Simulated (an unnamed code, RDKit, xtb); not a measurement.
# Isomers of C5H7OP, a sample narrowed down, part 2 of 2

Which of a sample of isomers of C5H7OP is the most stable in the gas at 298.15 K, and what are its properties? The sample is small against all isomers, and the most stable one of this formula need not be in it.

xtb, the unnamed code and PySCF; isolated molecules. The steps go on from the part before.

### Step 6. After refinement

| label | spin | r2SCAN-D4/def2-SVP (kcal/mol) | PBE-D3(BJ)/def2-SVP, relaxed (kcal/mol) | time |
| --- | --- | --- | --- | --- |
| c729a | singlet | 0.0 | 0.0 | 30 s |
| c640a | singlet | 3.0 | 2.9 | 29 s |
| c960a | singlet | 7.9 | 8.4 | 12 s |
| c169b | singlet | 12.2 | 11.2 | 16 s |
| c559a | singlet | 12.7 | 12.8 | 13 s |
| c056a | singlet | 14.9 | 16.0 | 12 s |

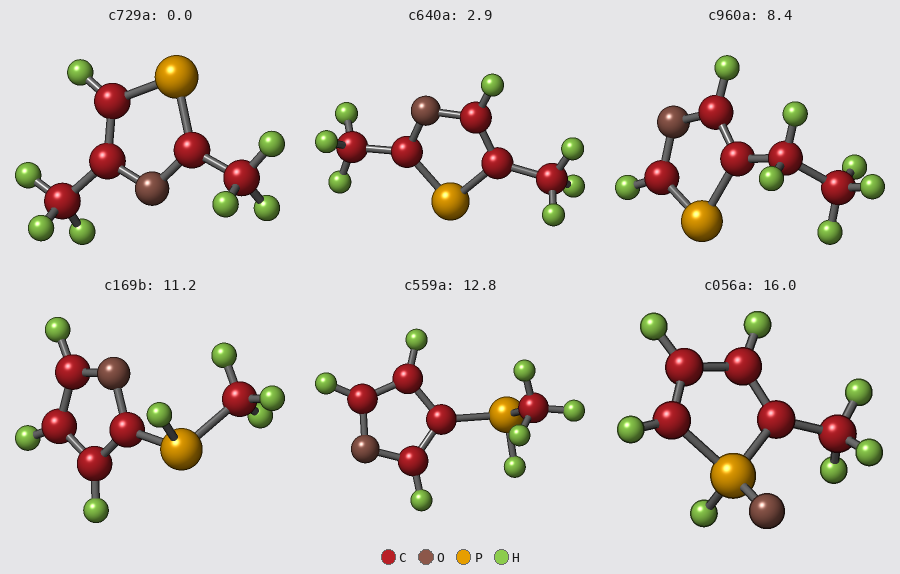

The relaxed structures, with energies at PBE-D3(BJ)/def2-SVP in kcal/mol.

### Step 7. Are they minima? Harmonic frequencies

The lowest few in one piece go on as finalists (c559a, c056a drop out). In this search the thermal terms come from GFN2-xTB at its own nearest minimum. The first, c729a:

The input, start.xyz:

```xyz
14
c729a
C     -0.180380     0.050497     2.134225
C     -0.141336    -0.154880     0.657575
C     -1.098504    -0.585150    -0.225489
C      1.040106    -0.070812    -1.283300
C      2.324473     0.229381    -1.978213
O      1.058169     0.133658     0.064676
P     -0.476258    -0.637983    -1.906090
H      0.043828     1.104478     2.401550
H     -1.181955    -0.203163     2.526435
H      0.569187    -0.585255     2.650581
H     -2.115312    -0.858044     0.085434
H      3.152669    -0.399775    -1.586918
H      2.226692     0.038893    -3.062996
H      2.622936     1.290292    -1.835915
```

Started as:

```sh
$ xtb start.xyz --gfn 2 --ohess tight
```

Output, cut to the lines that bear on the results:

```text
[...]
         ::                     SUMMARY                     ::
         :::::::::::::::::::::::::::::::::::::::::::::::::::::
         :: total energy             -20.845408792606 Eh    ::
         :: gradient norm              0.000314595266 Eh/a0 ::
         :: HOMO-LUMO gap              3.457857002804 eV    ::
         ::.................................................::
         :: SCC energy               -21.109397693668 Eh    ::
         :: -> isotropic ES            0.011234710882 Eh    ::
         :: -> anisotropic ES          0.002093901968 Eh    ::
         :: -> anisotropic XC          0.006476662238 Eh    ::
         :: -> dispersion             -0.010163882733 Eh    ::
         :: repulsion energy           0.263988901062 Eh    ::
         :: add. restraining           0.000000000000 Eh    ::
         :: total charge              -0.000000000000 e     ::
         :::::::::::::::::::::::::::::::::::::::::::::::::::::
[...]
          | TOTAL ENERGY              -20.845408792611 Eh   |
          | TOTAL ENTHALPY            -20.729456608132 Eh   |
          | TOTAL FREE ENERGY         -20.770471278197 Eh   |
          | GRADIENT NORM               0.000314755667 Eh/α |
[...]
```

### Step 8. Thermal terms of the finalists

As xtb prints them, at 298.15 K, with its own treatment of low modes:

| label | SMILES | spin | lowest mode (cm⁻¹) | zero-point (kcal/mol) | G − E (kcal/mol) |
| --- | --- | --- | --- | --- | --- |
| c729a | Cc1cpc(C)o1 | singlet | 65 | 67.3 | 47.0 |
| c640a | Cc1coc(C)p1 | singlet | 66 | 67.4 | 47.0 |
| c960a | CCc1cocp1 | singlet | 33 | 68.1 | 48.3 |
| c169b | C[P@H]c1ccco1 | singlet | 29 | 65.6 | 45.5 |

### Step 9. Last filter: a higher level

Each finalist gets a single point at CCSD(T)/def2-SVP + MP2/def2-TZVPP - MP2/def2-SVP.

c729a, CCSD(T)/def2-SVP:

The input, input.yaml:

```yaml
crystal:
  periodic: [false, false, false]
  atoms:
    - {symbol: C, position_ang: [-0.180380, 0.050497, 2.134225]}
    - {symbol: C, position_ang: [-0.141336, -0.154880, 0.657575]}
    - {symbol: C, position_ang: [-1.098504, -0.585150, -0.225489]}
    - {symbol: C, position_ang: [1.040106, -0.070812, -1.283300]}
    - {symbol: C, position_ang: [2.324473, 0.229381, -1.978213]}
    - {symbol: O, position_ang: [1.058169, 0.133658, 0.064676]}
    - {symbol: P, position_ang: [-0.476258, -0.637983, -1.906090]}
    - {symbol: H, position_ang: [0.043828, 1.104478, 2.401550]}
    - {symbol: H, position_ang: [-1.181955, -0.203163, 2.526435]}
    - {symbol: H, position_ang: [0.569187, -0.585255, 2.650581]}
    - {symbol: H, position_ang: [-2.115312, -0.858044, 0.085434]}
    - {symbol: H, position_ang: [3.152669, -0.399775, -1.586918]}
    - {symbol: H, position_ang: [2.226692, 0.038893, -3.062996]}
    - {symbol: H, position_ang: [2.622936, 1.290292, -1.835915]}
basis:
  gaussian: {orbitals: def2-SVP}
magnetization: {spin_polarized: false, initial_magnetization: 0}
correlation: {method: ccsd_t, frozen_orbitals: {H: 0, C: 1, O: 1, P: 5}}
```

Started as:

```sh
$ dft run input.yaml --threads 4 --pin off --max-ram 7830MiB --events-out events.jsonl --progress --plain --runs-dir runs
```

Output, cut to the lines that bear on the results:

```text
Warning: RAYON_NUM_THREADS=4 ignored (pool sized by the plan → 4); use --threads N
Functional definition: HF
  name "HF"
[...]
1390 factors; integrals over basis functions are off by at most 1.4e-3 eV
[...]
mean field -16563.02765724 eV, -608.6800395803 hartree, gradient 1.7e-6 eV, S^2 0.000000; 0 other end points of the search recorded, 0 dependent functions left out; unrestricted orbitals would lower it
11 core orbitals not correlated: weight in the atoms' cores, before any rotation towards them, 1.000 or more for the frozen orbitals, at most 0.000 for the correlated occupied ones
reference -16563.02765724 eV, -608.6800395803 hartree; 19, 19 occupied and 107, 107 virtual orbitals, 1390 factors
second order -26.66482782 eV of doubles, -0.00000000 eV of singles
cycle   1  -27.05459460 eV  change   -3.9e-1 eV  update   1.4e-1
[...]
cycle  10  -28.05286565 eV  change    2.2e-5 eV  update   2.1e-5
perturbative correction -1.14649639 eV, -0.0421329652 hartree
Total energy: -16592.22701929 eV, -609.7530963434 hartree
```

Run time: 23 s. Hardware: 4 threads of Arm Neoverse V1, shared host; peak memory 1.1 GiB.

### Step 10. c729a at MP2/def2-TZVPP

input.yaml: that of step 9 with these lines changed.

```diff
@@ -18,4 +18,3 @@
 basis:
-  gaussian: {orbitals: def2-SVP}
-magnetization: {spin_polarized: false, initial_magnetization: 0}
-correlation: {method: ccsd_t, frozen_orbitals: {H: 0, C: 1, O: 1, P: 5}}
+  gaussian: {orbitals: def2-TZVPP}
+correlation: {method: mp2, frozen_orbitals: {H: 0, C: 1, O: 1, P: 5}}
```

Started as:

```sh
$ dft run input.yaml --threads 4 --pin off --max-ram 7830MiB --events-out events.jsonl --progress --plain --runs-dir runs
```

Output, cut to the lines that bear on the results:

```text
Warning: RAYON_NUM_THREADS=4 ignored (pool sized by the plan → 4); use --threads N
[... 2 set-up lines as earlier in the session ...]
[...]
1966 factors; integrals over basis functions are off by at most 1.1e-3 eV
[...]
mean field -16574.46661998 eV, -609.1004137074 hartree, gradient 2.4e-6 eV, S^2 0.000000; 0 other end points of the search recorded, 0 dependent functions left out; unrestricted orbitals would lower it
[...]
11 core orbitals not correlated: weight in the atoms' cores, before any rotation towards them, 1.000 or more for the frozen orbitals, at most 0.000 for the correlated occupied ones
reference -16574.46661998 eV, -609.1004137074 hartree; 19, 19 occupied and 296, 296 virtual orbitals, 1966 factors
second order -32.79243987 eV of doubles, -0.00000000 eV of singles
Total energy: -16607.25905985 eV, -610.3055136450 hartree
```

It took 8.7 s on 4 threads of Arm Neoverse V1, shared host; peak memory 1.1 GiB.

### Step 11. c640a at CCSD(T)/def2-SVP

The input, input.yaml:

```yaml
crystal:
  periodic: [false, false, false]
  atoms:
    - symbol: C
      position_ang: [-1.007437, -0.331681, 2.041864]
    - symbol: C
      position_ang: [-0.121328, -0.137225, 0.845240]
    - symbol: C
      position_ang: [0.537654, 1.022919, 0.537079]
    - symbol: C
      position_ang: [1.241072, -0.218419, -1.209800]
    - symbol: C
      position_ang: [2.047877, -0.324048, -2.459372]
    - symbol: O
      position_ang: [1.294475, 0.994649, -0.594777]
    - symbol: P
      position_ang: [0.243490, -1.389443, -0.407930]
    - symbol: H
      position_ang: [-0.631314, -1.143266, 2.698868]
    - symbol: H
      position_ang: [-2.038419, -0.613467, 1.743023]
    - symbol: H
      position_ang: [-1.073381, 0.592095, 2.651114]
    - symbol: H
      position_ang: [0.554475, 1.986789, 1.062962]
    - symbol: H
      position_ang: [1.715407, 0.417430, -3.217300]
    - symbol: H
      position_ang: [3.124273, -0.131707, -2.261410]
    - symbol: H
      position_ang: [1.949718, -1.335307, -2.895549]
basis:
  gaussian: {orbitals: def2-SVP}
correlation: {method: ccsd_t, frozen_orbitals: {H: 0, C: 1, O: 1, P: 5}}
```

Started as:

```sh
$ dft run input.yaml --threads 4 --pin off --max-ram 7830MiB --events-out events.jsonl --progress --plain --runs-dir runs
```

Output, cut to the lines that bear on the results:

```text
Warning: RAYON_NUM_THREADS=4 ignored (pool sized by the plan → 4); use --threads N
[... 2 set-up lines as earlier in the session ...]
[...]
1389 factors; integrals over basis functions are off by at most 1.1e-3 eV
[...]
mean field -16562.87696162 eV, -608.6745016183 hartree, gradient 2.0e-6 eV, S^2 0.000000; 0 other end points of the search recorded, 0 dependent functions left out; unrestricted orbitals would lower it
11 core orbitals not correlated: weight in the atoms' cores, before any rotation towards them, 1.000 or more for the frozen orbitals, at most 0.000 for the correlated occupied ones
reference -16562.87696162 eV, -608.6745016183 hartree; 19, 19 occupied and 107, 107 virtual orbitals, 1389 factors
second order -26.68239776 eV of doubles, -0.00000000 eV of singles
cycle   1  -27.06802414 eV  change   -3.9e-1 eV  update   1.4e-1
[...]
cycle  10  -28.07151805 eV  change    1.9e-5 eV  update   2.0e-5
perturbative correction -1.14979138 eV, -0.0422540539 hartree
Total energy: -16592.09827105 eV, -609.7483649329 hartree
```

Wall time 23 s (4 threads of Arm Neoverse V1, shared host); peak memory 1.1 GiB.

For c729a, c640a, c960a, c169b the log finds that unrestricted Hartree-Fock orbitals lie lower, a sign to watch the closed-shell reference there.

### Step 12. The ranking

Energies in kcal/mol from c729a; G adds the thermal terms to the CCSD(T)/def2-SVP + MP2/def2-TZVPP - MP2/def2-SVP energy. The columns left of the relaxed level are at the tight-binding geometries.

| label | SMILES | spin | GFN2-xTB | HF/STO-3G | r2SCAN-D4/def2-SVP | PBE-D3(BJ)/def2-SVP | HF/def2-SVP | MP2/def2-SVP | CCSD(T)/def2-SVP + MP2/def2-TZVPP - MP2/def2-SVP | G | share at equilibrium | T1 |
| --- | --- | --- | --- | --- | --- | --- | --- | --- | --- | --- | --- | --- |
| c729a | Cc1cpc(C)o1 | singlet | 0.0 | 0.0 | 0.0 | 0.0 | 0.0 | 0.0 | 0.0 | 0.0 | 99.7 % | 0.014 |
| c640a | Cc1coc(C)p1 | singlet | 1.8 | 3.1 | 3.0 | 2.9 | 3.5 | 3.1 | 3.4 | 3.4 | 0.3 % | 0.014 |
| c169b | C[P@H]c1ccco1 | singlet | 6.6 | 5.8 | 12.2 | 11.2 | 7.1 | 13.0 | 10.3 | 8.8 | < 0.1 % | 0.013 |
| c960a | CCc1cocp1 | singlet | 5.0 | 7.5 | 7.9 | 8.4 | 9.2 | 7.7 | 7.8 | 9.0 | < 0.1 % | 0.014 |

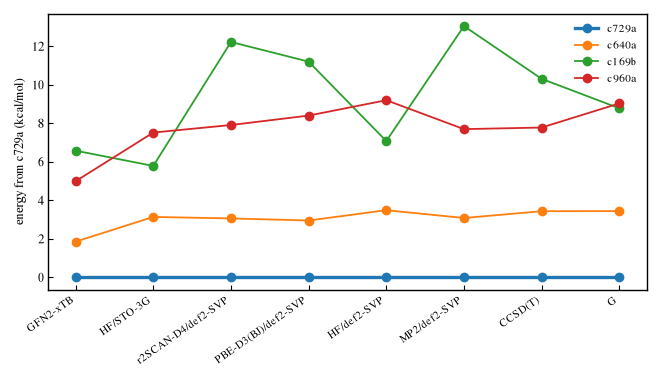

The finalists at each level, measured from c729a.

Lowest found: c729a, `Cc1cpc(C)o1`, a singlet. Bond lengths: C1–C2 1.491 Å, C2–C3 1.372 Å, C4–C5 1.491 Å, C2–O6 1.369 Å, C4–O6 1.364 Å, C3–P7 1.793 Å, C4–P7 1.735 Å, C1–H8 1.110 Å, C1–H9 1.105 Å, C1–H10 1.110 Å, C3–H11 1.098 Å, C5–H12 1.111 Å, C5–H13 1.106 Å, C5–H14 1.111 Å. Some angles: C1–C2–C3 131.5°, C1–C2–O6 115.0°, C3–C2–O6 113.5°, C2–C3–P7 111.8°, C5–C4–O6 114.8°, C5–C4–P7 130.7°, O6–C4–P7 114.6°, C2–O6–C4 112.6°, C3–P7–C4 87.5°, C2–C1–H8 111.3°.

```xyz
14

C    -0.1804    0.0505    2.1342
C    -0.1413   -0.1549    0.6576
C    -1.0985   -0.5851   -0.2255
C     1.0401   -0.0708   -1.2833
C     2.3245    0.2294   -1.9782
O     1.0582    0.1337    0.0647
P    -0.4763   -0.6380   -1.9061
H     0.0438    1.1045    2.4015
H    -1.1820   -0.2032    2.5264
H     0.5692   -0.5853    2.6506
H    -2.1153   -0.8580    0.0854
H     3.1527   -0.3998   -1.5869
H     2.2267    0.0389   -3.0630
H     2.6229    1.2903   -1.8359
```

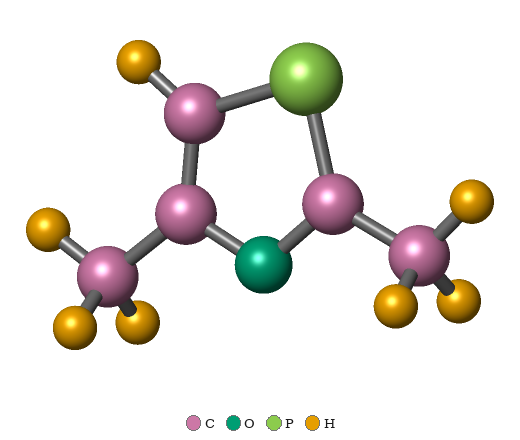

The lowest structure found, seen from a chosen angle (carbon pink, oxygen teal, phosphorus green, hydrogen amber).

### Step 13. Summary of results

The summary covers parts 1 to 2.

```
                                 quantity                                                                     value
                   lowest structure found                                                      Cc1cpc(C)o1, singlet
                            next finalist                            Cc1coc(C)p1, singlet, 3.4 kcal/mol higher in G
share at equilibrium, among the finalists                                                                    99.7 %
                                   funnel  20 starts, 19 minima at GFN2-xTB, 10 screening runs, 6 relaxed, 4 ranked
```

**Reading.** The search ends on `Cc1cpc(C)o1`. Among the finalists first place is clear (3.4 kcal/mol); structures outside the list aren't covered. HF/STO-3G, r2SCAN-D4/def2-SVP, PBE-D3(BJ)/def2-SVP, HF/def2-SVP and MP2/def2-SVP already put its bonding pattern lowest among the structures in one piece; GFN2-xTB favours the singlet CC1=CC=C[P@@H]1=O (c056a, not a finalist). Lowest found is not proven lowest: the search is finite, and each finalist counts with one conformer. Only 12 drawn patterns were tried, so whole families of isomers are missing, and the result ranks this sample alone. The lowest isomer need not be the one that is made and kept in a bottle, which depends on barriers.
